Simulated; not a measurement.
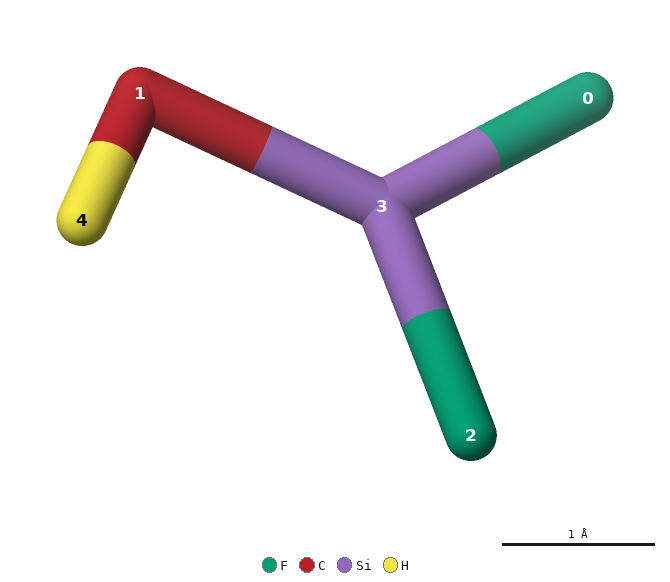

The structure as it stands in the input. Atoms are numbered from 0, in the order of the input.

The calculation was set up as follows.

```yaml
crystal:
  periodic: [false, false, false]
  atoms:
    - {symbol: F, position_ang: [1.647229, -1.123083, 0.853639]}
    - {symbol: C, position_ang: [0.312858, 1.246039, -0.606483]}
    - {symbol: F, position_ang: [-1.017764, -1.381593, 0.565295]}
    - {symbol: Si, position_ang: [0.278159, -0.322681, 0.214027]}
    - {symbol: H, position_ang: [-0.735775, 1.219594, -0.759021]}
basis:
  gaussian: {orbitals: def2-SVPD}
total_charge: -1
hamiltonian: {xc: pbe, dispersion: d4}
relax: {f_tol: 0.03, max_steps: 250}
```

Command:

```sh
dft run in.yaml --threads 2 --pin off --events-out ev --progress --plain --max-ram 4352MiB
```

Result (its end):

```
831 factors; their error is unknown
mean field -14348.31056733 eV, -527.2906877152 hartree, gradient 7.6e-6 eV, S^2 0.000000; 1 other end points of the search recorded, 0 dependent functions left out
the calculation of the forces begins
reference -14348.31060833 eV, -527.2906892219 hartree; 20, 20 occupied and 78, 78 virtual orbitals, 831 factors
Total energy: -14348.41151018 eV, -527.2943972966 hartree
Atom 0 at     1.571559    -1.111625     0.835976 Å, force     0.003363    -0.004236     0.001418 eV/Å
Atom 1 at     0.310477     1.174044    -0.568932 Å, force    -0.003536     0.001119    -0.000238 eV/Å
Atom 2 at    -0.887969    -1.579467     0.690090 Å, force    -0.001209    -0.001516     0.000283 eV/Å
Atom 3 at     0.200312    -0.342393     0.211396 Å, force     0.000265     0.004237     0.000104 eV/Å
Atom 4 at    -0.709673     1.497718    -0.901073 Å, force     0.001118     0.000396    -0.001567 eV/Å
Dipole moment:    -0.170908    -0.700844     0.341939 e Å
```

The run behind this (5 atoms in its input) took 14 s of wall time on 2 threads of Arm Neoverse V1. The host was shared with other jobs. The program was a development build.
